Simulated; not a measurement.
# Is the response still linear at 0.5 V/Å? 1T-ZrS2 under arsenene, AC

The dipole of a slab grows in proportion to a weak field along its normal. Does the weak-field slope carry to a strong field?

How it was computed: unnamed code, plane waves with PAW datasets (the program's set soft_2), PBE-D3(BJ); atoms held at their relaxed places, 18 Å of vacuum, dipole correction, cell area 11.30 Å², 18×18 k-points, smearing 0.05 eV. Without field the slab has a gap of 0.47 eV.

```tsv
run	field (V/Å)	dipole (e·Å)
run 1	−0.10	−0.03074
run 2	0.00	0.02758
run 3	0.10	0.08621
run 4	0.50	?
```

Q: Estimate the withheld value from the rows shown.

A least-squares line through the 3 rows shown has slope 0.584750 and intercept 0.027683; no row lies more than 0.00010 e·Å off it. A perfect conductor with that slope would be 180.95 × 0.58475 / 11.30 = 9.36 Å thick. At 0.50 it gives 0.584750 × 0.50 + 0.027683 = 0.32006 e·Å, beyond the rows fitted. Rounding and scatter of the rows alone allow about ±0.00051 e·Å there.

The run itself gives 0.32453 e·Å: a miss of +0.00447 e·Å. That is 1.5 % of the induced dipole, a small departure from the straight line; meanwhile the gap has gone from 0.47 eV to 0.21 eV.

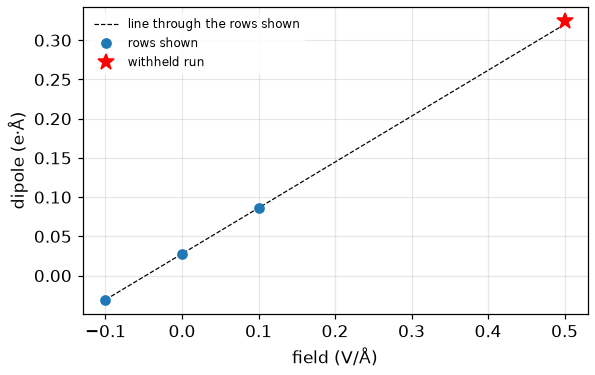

The fit and the withheld run.

Caveats: Ions are held, so this is the electronic response. Of the series that stay linear within 1 %, this collection keeps about one in seven, and it keeps all that bend. With a small gap or none the response hangs on mesh and smearing, which were not varied here.

Measured cost of this study's runs, whether or not they are used above (ZrAs2S2, 5 atoms, cutoff 420 eV), all on 4 threads of Arm Neoverse V2, shared host:

| run | level | k-mesh | runs | wall time |
| --- | --- | --- | --- | --- |
| cell relaxation | PBE-D3(BJ) | 12×12×1 | 1 | 62 s |
| SCF, bands and DOS | PBE-D3(BJ) | 18×18×1 | 2 | 28 s each |
| SCF and bands | PBE-D3(BJ) | 18×18×1 | 3 | 17 s each |
| SCF and bands | PBE, spin-orbit | 12×12×1 | 2 | 63 to 83 s each |

[Logs are printed without paths, hosts, clocks, repeated set-up lines and the standing remarks that a program may print on its own settings, such as how far it seeks lower states.]
